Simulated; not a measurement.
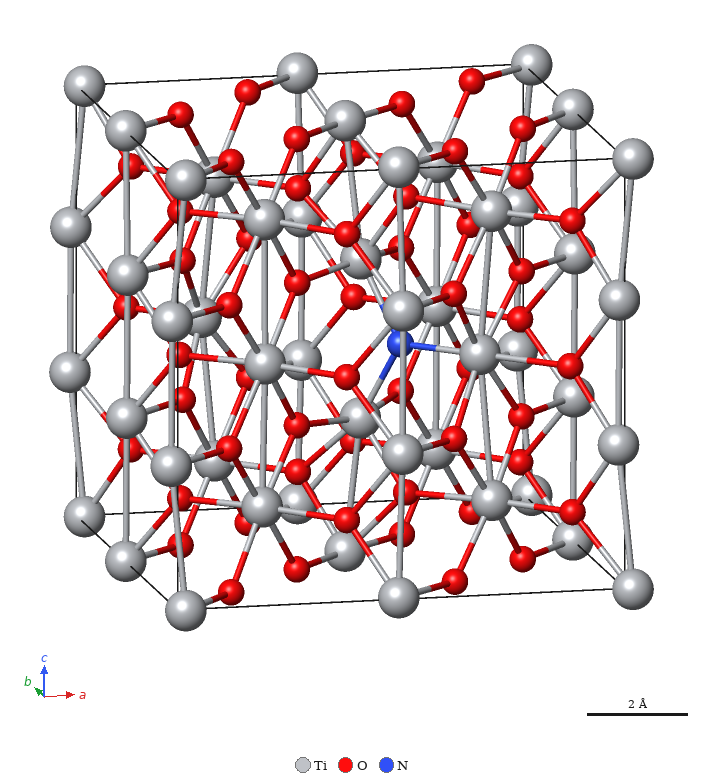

Figure 1. The structure (ball-and-stick view of the cell of the calculation, seen slightly off an axis).

## Single-point calculation of Ti$_{24}$O$_{46}$N (charge +1) (part 1 of 2)

- system: Ti$_{24}$O$_{46}$N (defect cell, 71 atoms in the cell, total charge +1)
- method: DFT, HSE06, PAW, plane waves (unnamed code)

What the program printed
```
Pseudopotentials: kind: paw
Functional definition: HSE06
  parameter a = 0.25
  parameter omega = 0.11/bohr
  exchange = pbe_x - a*pbe_x_sr(omega) + a*exact_x_sr(omega)
  correlation = pbe_c
Crystal: 71 atoms, lattice volume = 743.455 Å³
Basis set: ecut = 420 eV, 14577 PW (Γ), exchange–correlation on 128×128×120 points (8 copies of the dense FFT grid, shifted against one another)
Bands: 355, of which v1, the nominal top of the filled ones, is band 284 counted from 1 (283 counted from 0)
Symmetry: 1 space group operations
k-points: 1
Non-local potential: Ti, projectors of the file, l = 0: 3, l = 1: 2, l = 2: 3, l = 3: 1
Non-local potential: O, projectors of the file, l = 0: 2, l = 1: 2, l = 2: 1
Non-local potential: N, projectors of the file, l = 0: 2, l = 1: 2, l = 2: 1
PAW form: soft (Blöchl's): semilocal exchange-correlation on the pseudo side does not see the compensation charge
PAW frozen core: Ti, regenerated for the run's functional, and the local potential with it (the file was generated under x = pbe(κ = 0.804, μ = 0.2195149727645171), c = pbe(β = 0.06672455060314922))
PAW frozen core: O, regenerated for the run's functional, and the local potential with it (the file was generated under x = pbe(κ = 0.804, μ = 0.2195149727645171), c = pbe(β = 0.06672455060314922))
PAW frozen core: N, regenerated for the run's functional, and the local potential with it (the file was generated under x = pbe(κ = 0.804, μ = 0.2195149727645171), c = pbe(β = 0.06672455060314922))
PAW one-centre angular grid: Ti, 590 points (default); XC on 64 Gauss nodes
PAW one-centre angular grid: O, 110 points (default); XC on 96 Gauss nodes
PAW one-centre angular grid: N, 110 points (default); XC on 64 Gauss nodes
Initial density: superposition of atomic densities (neutral atoms scaled as one to the charged cell's electrons: chi_scale 0, normalization atom), corrected by the library's trained network
Initial wavefunctions: pseudopotential atomic-orbital guess
Functional: x = pbe(κ = 0.804, μ = 0.2195149727645171), c = pbe(β = 0.06672455060314922), warm-up for x = pbe(κ = 0.804, μ = 0.2195149727645171) + 0.25 (exact − pbe) at short range (hse, ω = 0.20786987370883472 Å⁻¹), c = pbe(β = 0.06672455060314922); HSE06 as pw.x's `hse` composes it (authors' and Libxc's form: `xc: wpbeh`)
SCF iter   1: F=—  HF=-86584.801607 eV  |F-HF|=—  |Δ(HF+E_count)|=         —  Δρ=4.51e-3  dr2=1.68e-1  ethr=1.77e-3  ⟨swp⟩=5.0  Hψ=1449  notcnv=0
preconditioner: auto → none  [insulator: Δε(μ)=1.994 eV  Ē_g=9.475 eV  σ=0.010 eV  W_gap=1.00  n_scr=234 (ndim 8)  ℏωp=26.4 eV  f_vac=0.025  D(μ)=0.00/eV (n_scr^D=0)]
SCF iter   2: F=—  HF=-86584.845288 eV  |F-HF|=—  |Δ(HF+E_count)|=   4.37e-2  Δρ=5.41e-3  dr2=3.51e-1  ethr=2.96e-5  ⟨swp⟩=6.0  Hψ=1289  notcnv=0
SCF iter   3: F=—  HF=-86584.799336 eV  |F-HF|=—  |Δ(HF+E_count)|=   4.60e-2  Δρ=1.94e-3  dr2=5.59e-2  ethr=2.96e-5  ⟨swp⟩=6.0  Hψ=1155  notcnv=0
SCF iter   4: F=—  HF=-86584.797924 eV  |F-HF|=—  |Δ(HF+E_count)|=   1.41e-3  Δρ=1.34e-3  dr2=1.72e-2  ethr=9.85e-6  ⟨swp⟩=11.0  Hψ=1003  notcnv=0
iter 5 solved again at ethr=1.31e-7 eV; its pass at ethr=3.04e-6 eV (dr2=7.46e-4 eV) is discarded
SCF iter   5: F=—  HF=-86584.796130 eV  |F-HF|=—  |Δ(HF+E_count)|=   1.79e-3  Δρ=3.99e-4  dr2=5.56e-4  ethr=1.31e-7  ⟨swp⟩=4.0  Hψ=1635  notcnv=0
eigensolver tolerance schedule: the retry pair's looser diagonalisation over-reported the residual by 0.34 of it (diagonalisation noise at 0.36 of the residual, at the tolerance the schedule requests for it); recorded, not acted on — ethr = c·dr2/N_el stays at c = 1.0e-1
SCF iter   6: F=—  HF=-86584.797124 eV  |F-HF|=—  |Δ(HF+E_count)|=   9.94e-4  Δρ=2.92e-4  dr2=9.41e-4  ethr=9.80e-8  ⟨swp⟩=5.0  Hψ=1023  notcnv=0
SCF iter   7: F=-86584.797063 eV  HF=-86584.797078 eV  |F-HF|=1.59e-5  |Δ(HF+E_count)|=   4.59e-5  Δρ=6.44e-5  dr2=3.96e-5  ethr=9.80e-8  ⟨swp⟩=4.0  Hψ=773  notcnv=0
SCF 1 stopped early in 7 iterations: F = -86584.797063 eV  dr2 = 3.96e-5
  greatest PAW one-centre occupation: 0.999 electrons in one spin orbital (limit 2), on the Ti atom at site 13 (counted from 0), in its partial waves of l = 0
Initial density: handed on by an earlier stage of this run
Initial wavefunctions: those handed on with the density
Functional: x = pbe(κ = 0.804, μ = 0.2195149727645171) + 0.25 (exact − pbe) at short range (hse, ω = 0.20786987370883472 Å⁻¹), c = pbe(β = 0.06672455060314922); HSE06 as pw.x's `hse` composes it (authors' and Libxc's form: `xc: wpbeh`)
Exchange kernel: α = 0.2500, screened, ω = 0.2079 Å⁻¹, Wigner–Seitz truncation, v(0) = 853.4098 eV·Å³, q-mesh 1×1×1, nearest image of the exchange supercell L = 8.82 Å, pair-density grid 45×45×45, without the augmentation charges, whose exchange is taken in its separable form (sized by the pseudopotential files, 64×64×60 at the most), smooth part of the exchange summed in real space on grids 42×52
Frozen-core exchange: fock
SCF iter   1: F=—  HF=-86570.585869 eV  |F-HF|=—  |Δ(HF+E_count)|=         —  Δρ=3.54e-2  dr2=1.29e1  ethr=6.97e-8  ⟨swp⟩=8.0  Hψ=2118  notcnv=0
preconditioner: auto → none  [insulator: Δε(μ)=4.037 eV  Ē_g=12.480 eV  σ=0.010 eV  W_gap=1.00  n_scr=234 (ndim 8)  ℏωp=26.4 eV  f_vac=0.028  D(μ)=0.00/eV (n_scr^D=0)]
SCF iter   2: F=—  HF=-86569.051942 eV  |F-HF|=—  |Δ(HF+E_count)|=    1.53e0  Δρ=3.59e-2  dr2=9.43e0  ethr=6.97e-8  ⟨swp⟩=7.0  Hψ=1925  notcnv=0
SCF iter   3: F=—  HF=-86567.113099 eV  |F-HF|=—  |Δ(HF+E_count)|=    1.94e0  Δρ=4.95e-3  dr2=2.54e-1  ethr=6.97e-8  ⟨swp⟩=6.0  Hψ=1862  notcnv=0
SCF iter   4: F=—  HF=-86567.686102 eV  |F-HF|=—  |Δ(HF+E_count)|=   5.73e-1  Δρ=4.60e-3  dr2=2.33e-1  ethr=6.97e-8  ⟨swp⟩=6.0  Hψ=1649  notcnv=0
SCF iter   5: F=—  HF=-86567.638101 eV  |F-HF|=—  |Δ(HF+E_count)|=   4.80e-2  Δρ=1.80e-3  dr2=6.11e-2  ethr=6.97e-8  ⟨swp⟩=6.0  Hψ=1608  notcnv=0
SCF iter   6: F=—  HF=-86567.627781 eV  |F-HF|=—  |Δ(HF+E_count)|=   1.03e-2  Δρ=7.10e-4  dr2=1.87e-3  ethr=6.97e-8  ⟨swp⟩=5.0  Hψ=1440  notcnv=0
SCF iter   7: F=—  HF=-86567.635333 eV  |F-HF|=—  |Δ(HF+E_count)|=   7.55e-3  Δρ=4.11e-4  dr2=1.33e-3  ethr=6.97e-8  ⟨swp⟩=5.0  Hψ=1289  notcnv=0
SCF iter   8: F=-86567.634869 eV  HF=-86567.635051 eV  |F-HF|=1.82e-4  |Δ(HF+E_count)|=   2.82e-4  Δρ=1.38e-4  dr2=2.04e-4  ethr=6.97e-8  ⟨swp⟩=5.0  Hψ=985  notcnv=0
SCF 2 stopped early in 8 iterations: F = -86567.634869 eV  dr2 = 2.04e-4
  Residual-converged pass: ⟨swp⟩=4.0  Hψ=1039  notcnv=0  max |occ|·‖R‖ = 5.1e-6 eV (tolerance 6.7e-6 eV)  dr2=2.05e-4  dr2_onsite=1.13e-5  max |Δocc| = 0.0e0
  greatest PAW one-centre occupation: 1.000 electrons in one spin orbital (limit 2), on the Ti atom at site 3 (counted from 0), in its partial waves of l = 0
hybrid outer 1: dexx = +6.468e-1 eV, tail = 1.40e-3 eV
SCF iter   1: F=—  HF=-86567.622974 eV  |F-HF|=—  |Δ(HF+E_count)|=         —  Δρ=1.79e-4  dr2=1.97e-4  ethr=1.23e-6  ⟨swp⟩=6.0  Hψ=981  notcnv=0
preconditioner: auto → none  [insulator: Δε(μ)=3.343 eV  Ē_g=11.753 eV  σ=0.010 eV  W_gap=1.00  n_scr=234 (ndim 8)  ℏωp=26.4 eV  f_vac=0.029  D(μ)=0.00/eV (n_scr^D=0)]
SCF iter   2: F=—  HF=-86567.622928 eV  |F-HF|=—  |Δ(HF+E_count)|=   4.63e-5  Δρ=4.65e-5  dr2=1.30e-5  ethr=3.31e-8  ⟨swp⟩=4.0  Hψ=804  notcnv=0
SCF iter   3: F=—  HF=-86567.622978 eV  |F-HF|=—  |Δ(HF+E_count)|=   4.98e-5  Δρ=4.90e-5  dr2=1.97e-5  ethr=1.41e-9  ⟨swp⟩=5.0  Hψ=1267  notcnv=0
SCF iter   4: F=—  HF=-86567.622974 eV  |F-HF|=—  |Δ(HF+E_count)|=   3.68e-6  Δρ=2.16e-5  dr2=5.08e-6  ethr=1.41e-9  ⟨swp⟩=5.0  Hψ=936  notcnv=0
SCF iter   5: F=—  HF=-86567.622973 eV  |F-HF|=—  |Δ(HF+E_count)|=   1.17e-6  Δρ=4.92e-6  dr2=3.40e-7  ethr=8.57e-10  ⟨swp⟩=5.0  Hψ=694  notcnv=0
SCF iter   6: F=—  HF=-86567.622975 eV  |F-HF|=—  |Δ(HF+E_count)|=   2.17e-6  Δρ=7.22e-6  dr2=2.66e-7  ethr=2.75e-11  ⟨swp⟩=5.0  Hψ=1288  notcnv=0
SCF iter   7: F=—  HF=-86567.622975 eV  |F-HF|=—  |Δ(HF+E_count)|=   6.85e-8  Δρ=2.24e-6  dr2=3.37e-8  ethr=2.75e-11  ⟨swp⟩=5.0  Hψ=795  notcnv=0
SCF iter   8: F=—  HF=-86567.622975 eV  |F-HF|=—  |Δ(HF+E_count)|=   5.62e-9  Δρ=1.09e-6  dr2=5.52e-8  ethr=5.07e-12  ⟨swp⟩=4.0  Hψ=755  notcnv=0
SCF iter   9: F=—  HF=-86567.622975 eV  |F-HF|=—  |Δ(HF+E_count)|=   2.67e-7  Δρ=2.98e-6  dr2=5.49e-8  ethr=4.76e-12 (applied; sched 1.18e-12)  ⟨swp⟩=6.0  Hψ=1160  notcnv=0
SCF iter  10: F=-86567.622975 eV  HF=-86567.622975 eV  |F-HF|=1.06e-9  |Δ(HF+E_count)|=   1.45e-8  Δρ=5.10e-7  dr2=8.83e-9  ethr=4.19e-12 (applied; sched 1.18e-12)  ⟨swp⟩=5.0  Hψ=718  notcnv=0
SCF 3 converged in 10 iterations: F = -86567.622975 eV  dr2 = 8.83e-9
  Residual-converged pass: ⟨swp⟩=3.0  Hψ=646  notcnv=0  max |occ|·‖R‖ = 2.3e-6 eV (tolerance 2.6e-6 eV)  dr2=8.84e-9  dr2_onsite=1.22e-10  max |Δocc| = 0.0e0
  greatest PAW one-centre occupation: 1.000 electrons in one spin orbital (limit 2), on the Ti atom at site 13 (counted from 0), in its partial waves of l = 0
```

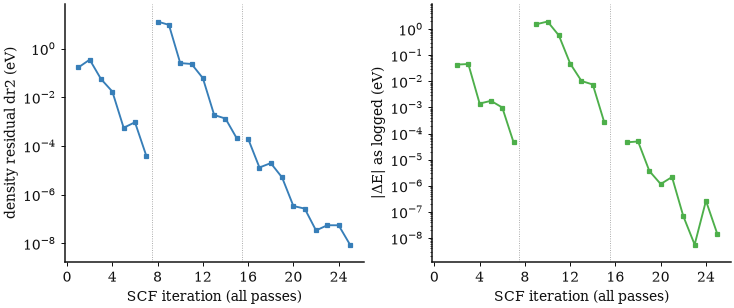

Figure 2. Convergence of the self-consistent field: density residual dr2 and size of the energy change against the SCF iteration. The run starts with a semilocal functional; after that each stretch between dotted lines is one SCF of the hybrid functional between two exact rebuilds of the exchange operator by the outer loop. Early passes are stopped at a loose threshold. The passes take 7, 8 and 10 iterations.

```
hybrid outer 2: dexx = +6.291e-5 eV, tail = 2.49e-7 eV, Δε = 8.39e-3 eV (about 1.29e-4 eV left of the loop's levels), ΔF = 1.00e-2 eV/Å (tail 7.89e-4)
NSCF: frozen V_eff on 1 k-points
hybrid SCF converged: 2 outer / 18 inner (+7 warm-up), last move |dexx| = 6.29e-5 eV, tail = 2.49e-7 eV
Stability not checked: this state was not tested for a lower state beside it, because the functional holds exact exchange (a hybrid, or Hartree-Fock), whose exchange loop this test does not read (fock_operator; see scf.lower_state_search)
Free energy (F): -86567.622978 eV
Harris-Foulkes:  -86567.622978 eV  (|F-HF|=1.06e-9)
Internal energy: -86567.622978 eV  (E = F + TS)
E sigma→0 (E₀):  -86567.622978 eV
Fermi energy:    10.125140 eV
--- Per-component energies (eV) ---
  E_band       = -6037.634456
  E_kinetic    = 14781.120860
  E_local      = -37150.527393  (includes V_loc(G=0)·N_el)
  E_nonlocal   = 2179.079225
  E_hartree    = 14181.921567
  E_xc         = -4685.841188
  E_vxc        = -5881.656818  (∫ρ·V_xc dr)
  E_exx        = -1858.896207  (= α·E_x^exact, valence–valence)
  E_paw        = -31721.787942  (= ΣΔE_a)
  E_vpaw       = -4611.811679  (= ΣTr[D̂ρ^β])
  E_aug_tail   = 0.115046  (compensation charges beyond the density's cutoff)
  E_ewald      = -42287.431914
  E_core_change = -5.375013  (= ΣΔE_core)
  E_smearing   = -0.000000  (= −TS)
  E_closure    = -0.000018  (closes the sum)
  E_deformation_potential = 18.916821  (in the stress; not in F)
  Σ components = -86567.622978   (vs F -86567.622978, Δ=0.00e0)
--- Forces (eV/Å), atoms counted from 1 ---
  atom   1  Ti    -0.01960562     0.02375699     0.00361762
  atom   2  Ti    -0.03320813     0.03712064     0.01635595
  atom   3  Ti    -0.03139012     0.03710378    -0.04111822
  atom   4  Ti    -0.01889413    -0.04536645    -0.00222203
  atom   5  Ti    -0.02480912    -0.06802967     0.01415677
  atom   6  Ti    -0.02196698    -0.03658921     0.00099861
  atom   7  Ti     0.05282970     0.04996447     0.01195771
  atom   8  Ti     0.02079442     0.01344260    -0.00770507
  atom   9  Ti     0.02188754     0.01299712     0.00255510
  atom  10  Ti     0.01435536    -0.01424996    -0.00299415
  atom  11  Ti     0.21177280    -0.21507288     0.02192211
  atom  12  Ti     0.20486024    -0.20205702    -0.02811219
  atom  13  Ti    -0.02539269    -0.00098937     0.00092377
  atom  14  Ti    -0.00888932    -0.00600159    -0.01794614
  atom  15  Ti    -0.02425626     0.00234777    -0.00211461
  atom  16  Ti     0.00954679    -0.00053629    -0.00104393
  atom  17  Ti    -0.19046931     0.20367483     0.00773873
  atom  18  Ti    -0.00478215    -0.01752761     0.00260622
  atom  19  Ti     0.01060698    -0.00009533    -0.08471493
  atom  20  Ti    -0.03977925     0.03796417    -0.00021186
  atom  21  Ti     0.00942471    -0.00695055     0.10345751
  atom  22  Ti    -0.01027017     0.03723317    -0.01201070
  atom  23  Ti     0.01785375    -0.00497559    -0.00107539
  atom  24  Ti     0.00740102     0.01731312    -0.00657476
  atom  25  O      0.09243689     0.06860230    -0.00023811
  atom  26  O      0.10635716     0.09858301    -0.02542240
  atom  27  O      0.09499673     0.08880660    -0.01267679
  atom  28  O      0.08904815     0.09691533    -0.00902103
  atom  29  O      0.12624002     0.16713097     0.02259552
  atom  30  O      0.13244256     0.14893215    -0.02072250
  atom  31  O      0.10663799     0.07051229    -0.02496684
  atom  32  O      0.06111063     0.08983110    -0.02795605
  atom  33  O      0.06838065     0.06892001     0.03261876
  atom  34  O      0.06754399     0.07149389     0.00266616
  atom  35  O      0.10146566     0.11776985    -0.02090431
  atom  36  O      0.09793932     0.12309794    -0.02505155
  atom  37  O     -0.09394946    -0.10019963    -0.03104489
  atom  38  O     -0.10553939    -0.09590933    -0.02460613
  atom  39  O     -0.10293821    -0.08612934     0.02826302
  atom  40  O     -0.11771408    -0.10152146    -0.00492406
  atom  41  O     -0.14893804    -0.13130252     0.01733724
  atom  42  O     -0.16449914    -0.11126683    -0.03673556
  atom  43  O     -0.08816627    -0.11461592     0.00794687
  atom  44  O     -0.08154007    -0.06898022    -0.02957559
  atom  45  O     -0.10244916    -0.07079298     0.00479962
  atom  46  O     -0.08845264    -0.10718921    -0.02878542
  atom  47  O     -0.09563296    -0.09191711    -0.02953985
  atom  48  O     -0.10421464    -0.10373569     0.02850701
  atom  49  O     -0.09276473     0.09286844     0.03991370
  atom  50  O     -0.07791954     0.11455438     0.01310867
  atom  51  O     -0.09617993     0.11905650    -0.01954109
  atom  52  O     -0.04906613     0.06013094    -0.10385999
  atom  53  O      0.08491851    -0.07746517     0.00643511
  atom  54  O     -0.05987214     0.06054620     0.11898611
  atom  55  O     -0.16343481     0.16903094     0.22200760
  atom  56  O     -0.16686624     0.16252624    -0.21813327
  atom  57  O     -0.09142225     0.08741182     0.04955598
  atom  58  O     -0.09898710     0.09706588     0.03077424
```

Timing: a run of the HSE06 single point behind this (71 atoms in its input) took 15 s (wall time) on one NVIDIA GB200 GPU, with 8 threads of Arm Neoverse V2. Launch command: `dft run in.yaml --threads 8 --pin off --max-ram 118750MiB --runs-dir r --events-out ev --progress --plain --backend cuda --devices 0, --max-vram 170GiB`. The host was shared, so the time is rough. The unnamed code was a development build.
